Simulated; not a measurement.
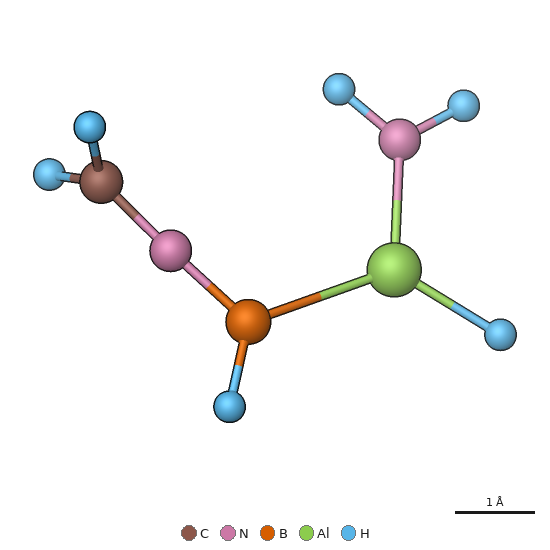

Figure made from data computed with an electronic-structure code.

Rendered structure (ball-and-stick style).

What does the picture show?

It has 11 atoms: 1 carbon, 6 hydrogen, 1 aluminium, 1 boron and 2 nitrogen (CH₆AlBN₂). Its SMILES string is `C=N[BH][AlH][NH2]`. Among its groups: imine, B–H bond. This geometry has Cs symmetry. Coordination: 1 C trigonal planar; 1 N linear; 1 B trigonal planar; 1 Al trigonal planar; 1 N trigonal planar.

Timing: the PBE0-D4/def2-TZVP relaxation behind this (11 atoms in its input) took 57 s of wall time on 4 threads (processor not recorded). The program was a development build.
